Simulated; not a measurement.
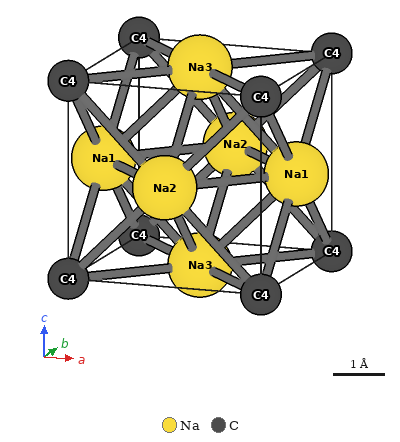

*The structure (ball-and-stick view of the cell of the calculation, seen slightly off an axis; atoms are numbered from 1 in the order of the input).*

Near neighbours in the crystal (not all of them lie inside the picture): Na has 4 C at 2.86 to 2.88 Å and 8 Na at 2.86 to 2.88 Å; C has 12 Na at 2.86 to 2.88 Å.

Single-point calculation of Na₃C

Na₃C (P4/mmm, 4 atoms in the cell), computed with DFT PBE, scalar-relativistic, plane waves, PAW, no spin polarisation.

The structure was made by swapping elements on the sites of another compound; it need not be a known phase. It belongs to a series of runs on one base structure; here: Cu3Pd type (P4/mmm, No. 123). Figures and captions count atoms from 1; the log counts them from 0 in places.

### Log
```
Engine: dft, aarch64-unknown-linux-gnu
Pseudopotentials: kind: paw
Pseudopotential: Na, paw, valence charge 9, recommended cutoff 420 eV (normal), Na.paw
Pseudopotential: C, paw, valence charge 4, recommended cutoff 420 eV (normal), C.paw
Functional definition: PBE
  parameter kappa = 0.804
  parameter beta = 0.06672455060314922
  exchange = pbe_x(kappa = kappa, mu = beta*pi^2/3)
  correlation = pbe_c(beta = beta)
Crystal: 4 atoms, lattice volume = 66.644 Å³
Basis set: ecut = 420 eV, 1341 PW (Γ), exchange–correlation on 60×60×54 points (8 copies of the dense FFT grid, shifted against one another)
Bands: 20, of which v1, the nominal top of the filled ones, is band 16 counted from 1 (15 counted from 0)
Symmetry: 16 space group operations
Space group: P4/mmm (ITA 123), of the structure as read, at distance tolerance 4.1e-5 Å
k-points: 18 of 64
Non-local potential: Na, projectors of the file, l = 0: 3, l = 1: 2, l = 2: 1
Non-local potential: C, projectors of the file, l = 0: 2, l = 1: 2, l = 2: 1
PAW form: soft (Blöchl's): semilocal exchange-correlation on the pseudo side does not see the compensation charge
PAW one-centre angular grid: Na, 110 points (default); XC on 64 Gauss nodes
PAW one-centre angular grid: C, 110 points (default); XC on 64 Gauss nodes
Initial density: superposition of atomic densities (neutral atoms: chi_scale 0, normalization atom), corrected by the library's trained network
Initial wavefunctions: pseudopotential atomic-orbital guess
Functional: x = pbe(κ = 0.804, μ = 0.2195149727645171), c = pbe(β = 0.06672455060314922)
SCF iter   1: F=—  HF=-4705.482789 eV  |F-HF|=—  |Δ(HF+E_count)|=         —  Δρ=2.82e-3  dr2=1.45e-2  ethr=1.77e-3  ⟨swp⟩=5.1  Hψ=1532  notcnv=0
preconditioner: auto → Kerker (q_TF=auto, 2.402 Å⁻¹)  [metal: Δε(μ)=0.047 eV  Ē_g=7.168 eV  σ=0.100 eV  W_gap=0.26  n_scr=18 (ndim 8)  ℏωp=12.0 eV  f_vac=0.000  D(μ)=4.09/eV (n_scr^D=32)]
SCF iter   2: F=—  HF=-4705.479961 eV  |F-HF|=—  |Δ(HF+E_count)|=   2.83e-3  Δρ=9.52e-4  dr2=9.19e-4  ethr=4.69e-5  ⟨swp⟩=1.0  Hψ=504  notcnv=0
SCF iter   3: F=—  HF=-4705.479887 eV  |F-HF|=—  |Δ(HF+E_count)|=   7.44e-5  Δρ=5.37e-4  dr2=3.89e-4  ethr=2.97e-6  ⟨swp⟩=2.0  Hψ=556  notcnv=0
SCF iter   4: F=—  HF=-4705.479857 eV  |F-HF|=—  |Δ(HF+E_count)|=   3.03e-5  Δρ=1.38e-4  dr2=3.47e-5  ethr=1.26e-6  ⟨swp⟩=1.7  Hψ=372  notcnv=0
SCF iter   5: F=—  HF=-4705.479810 eV  |F-HF|=—  |Δ(HF+E_count)|=   4.70e-5  Δρ=5.39e-5  dr2=1.95e-6  ethr=1.12e-7  ⟨swp⟩=1.6  Hψ=370  notcnv=0
SCF iter   6: F=—  HF=-4705.479810 eV  |F-HF|=—  |Δ(HF+E_count)|=   6.21e-7  Δρ=1.15e-5  dr2=1.40e-7  ethr=6.29e-9  ⟨swp⟩=2.1  Hψ=426  notcnv=0
SCF iter   7: F=-4705.479811 eV  HF=-4705.479811 eV  |F-HF|=4.36e-10  |Δ(HF+E_count)|=   2.72e-8  Δρ=2.25e-6  dr2=3.76e-9  ethr=3.23e-10  ⟨swp⟩=3.8  Hψ=1037  notcnv=0
SCF 1 converged in 7 iterations: F = -4705.479811 eV  dr2 = 3.76e-9
  greatest PAW one-centre occupation: 0.999 electrons in one spin orbital (limit 2), on the Na atom at site 2 (counted from 0), in its partial waves of l = 0
```

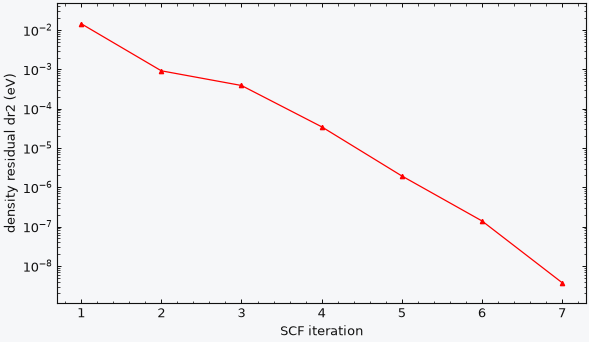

*Convergence of the self-consistent field: density residual dr2 against the SCF iteration.*

The residual falls at every step.

```
SCF converged after 7 iterations
Free energy (F): -4705.479811 eV
Harris-Foulkes:  -4705.479811 eV  (|F-HF|=4.36e-10)
Internal energy: -4705.457490 eV  (E = F + TS)
E sigma→0 (E₀):  -4705.468650 eV
Entropy (-TS):   -0.022320 eV (-5.580 meV/atom)
Fermi energy:    5.253501 eV
--- Per-component energies (eV) ---
  E_band       = -622.129985
  E_kinetic    = 442.824856
  E_local      = -3773.911429  (includes V_loc(G=0)·N_el)
  E_nonlocal   = 374.049395
  E_hartree    = 1332.990571
  E_xc         = -163.236736
  E_vxc        = -207.469709  (∫ρ·V_xc dr)
  E_paw        = -887.008743  (= ΣΔE_a)
  E_vpaw       = -123.605582  (= ΣTr[D̂ρ^β])
  E_aug_tail   = 0.000055  (compensation charges beyond the density's cutoff)
  E_ewald      = -2031.165460
  E_smearing   = -0.022320  (= −TS)
  E_closure    = -0.000000  (closes the sum)
  Σ components = -4705.479811   (vs F -4705.479811, Δ=0.00e0)
--- Forces (eV/Å), atoms counted from 1 ---
  atom   1  Na     0.00000000    -0.00000000     0.00000000
  atom   2  Na     0.00000000    -0.00000000     0.00000000
  atom   3  Na     0.00000000     0.00000000     0.00000000
  atom   4  C      0.00000000     0.00000000     0.00000000
  max |Σ_I F_I| component: 8.36e-29 eV/Å
--- Stress (GPa, compression-positive) ---
        4.028296       0.000000       0.000000
        0.000000       4.028296       0.000000
        0.000000       0.000000       3.648078
  P = ⅓ Tr σ = 3.9016 GPa (39.016 kbar)
--- Band table (eV; the first three rows and the last of 18) ---
  k-point 0: bands = ["-47.5526", "-47.4897", "-47.4695", "-19.6647", "-19.6355", "-19.6355", "-19.3580", "-19.3580", "-19.3284", "-19.3155", "-19.3124", "-19.3124", "-3.7573", "4.1291", "5.1124", "5.1124", "5.1705", "10.5695", "10.6531", "12.6228"]
  k-point 1: bands = ["-47.5454", "-47.4967", "-47.4694", "-19.6416", "-19.6147", "-19.6147", "-19.3771", "-19.3771", "-19.3524", "-19.3324", "-19.3134", "-19.3134", "-3.5349", "3.0098", "5.2177", "5.2177", "5.8866", "9.7829", "10.9780", "11.9416"]
  k-point 2: bands = ["-47.5349", "-47.5069", "-47.4693", "-19.6106", "-19.5895", "-19.5895", "-19.4013", "-19.4013", "-19.3971", "-19.3364", "-19.3139", "-19.3139", "-3.2769", "2.1638", "5.3331", "5.3331", "7.0963", "7.9537", "11.3416", "11.3416"]
  k-point 17: bands = ["-47.5345", "-47.4877", "-47.4877", "-19.8357", "-19.5123", "-19.5123", "-19.4791", "-19.4570", "-19.4342", "-19.2592", "-19.2592", "-19.2397", "-2.8134", "4.0047", "4.0375", "4.0375", "6.5537", "8.5946", "8.6002", "8.6002"]
```

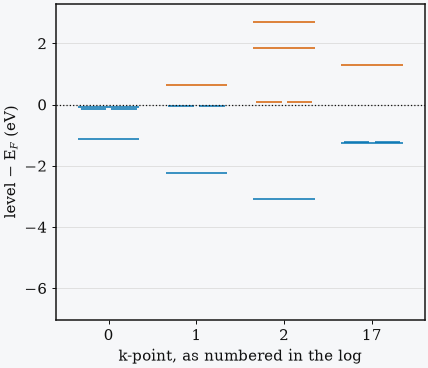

*Kohn–Sham levels near the Fermi level (dotted) at the few k-points that the log prints; levels within 0.02 eV of each other stand side by side.*

The system is metallic on the full mesh.

The run was set up as follows.

### Input file
```yaml
crystal:
  lattice:
    - [4.0683371712, 0.0, 0.0]
    - [0.0, 4.0683371712, 0.0]
    - [0.0, 0.0, 4.0265203433]
  atoms:
    - { symbol: Na, position: [0.0, 0.5, 0.5] }
    - { symbol: Na, position: [0.5, 0.0, 0.5] }
    - { symbol: Na, position: [0.5, 0.5, 0.0] }
    - { symbol: C, position: [0.0, 0.0, 0.0] }
basis:
  ecutwfc: 420
kpoints:
  mp_grid: { grid: [4, 4, 4] }
hamiltonian:
  xc: pbe
scf:
  occupations: { method: gaussian, width: 0.1 }
  lower_state_search: "off"
output:
  forces: true
  stress: true
  eigenvalues: true
```

Launched with:
```bash
dft run input.yaml --threads 1 --pin off --max-ram 2560MiB --backend cpu --events-out ev --progress --plain --runs-dir out
```

### Summary

```tsv
quantity	value
outcome	converged
space group (tolerance 0.01 Å)	P4/mmm (123)
electrons treated	31
free energy	−4705.4798 eV
Fermi energy	5.254 eV
gap on the k-point mesh	none (metallic)
pressure	3.90 GPa
largest force (length of the vector)	under 0.001 eV/Å
hardware	1 thread of Arm Neoverse V2, 112 GiB of memory available, shared host
wall time	1.2 s
peak memory	0.28 GiB
```
